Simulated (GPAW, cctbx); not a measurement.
# Ca₃SnO: does the functional change the density? PBE, LDA and r²SCAN

Ca₃SnO, cubic, space group Pm3̄m (No. 221); a = 4.852 Å. The same cell was run with PBE, LDA and r²SCAN in GPAW, and the bars show how far three structure factors of the conventional cell lie from those by PBE. The geometry is the one relaxed with PBE. Core electrons are frozen as in free atoms, for r²SCAN as in those by PBE.

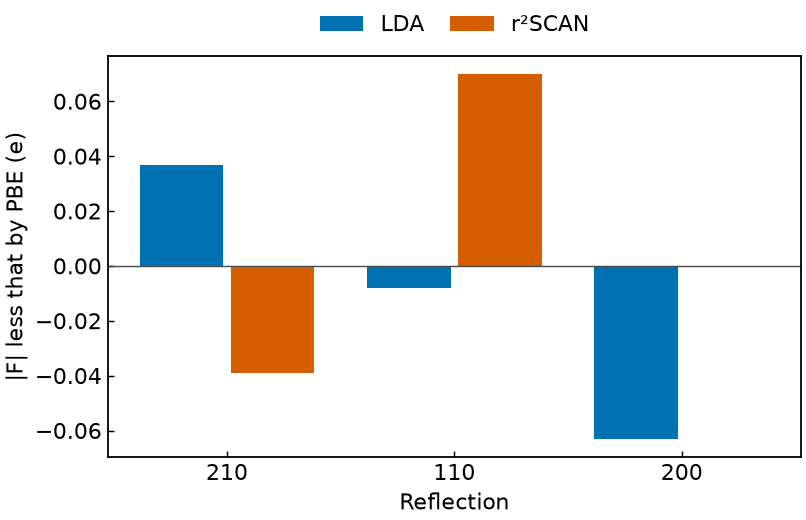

| functional | F(210) (e) | F(110) (e) | F(200) (e) |
| --- | --- | --- | --- |
| PBE | 19.508 | 34.609 | 88.190 |
| LDA | 19.545 | 34.601 | 88.127 |
| r²SCAN | 19.469 | 34.679 | 88.190 |

The largest difference is 0.070 e, by r²SCAN on 110. For comparison, bonding itself changes |F| of 110 by 0.392 e with PBE, so the choice of functional is a small correction to it.

Values given without a source come from calculations.

Wall times of the underlying runs (Ca3SnO), on shared hosts:

| program | run | level | atoms | k-mesh | cutoff | hardware | runs | wall time |
| --- | --- | --- | --- | --- | --- | --- | --- | --- |
| GPAW | SCF and density | PBE | 5 | 5×5×5 | 550 eV | 4 MPI ranks of Intel Xeon at 2.60GHz (Ice Lake) | 1 | 10 s |
| cctbx | structure factors | – | – | – | – | 1 thread of Intel Xeon at 2.60GHz (Ice Lake) | 3 | 0.25 to 0.26 s each |
| GPAW | SCF and density | LDA | 5 | 5×5×5 | 550 eV | 4 MPI ranks of Intel Xeon at 2.60GHz (Ice Lake) | 1 | 10 s |
| GPAW | SCF and density | r2SCAN | 5 | 5×5×5 | 550 eV | 4 MPI ranks of Intel Xeon at 2.60GHz (Ice Lake) | 1 | 62 s |

Each time is that of one step. Some steps read the files of earlier runs, which need not all be listed here.
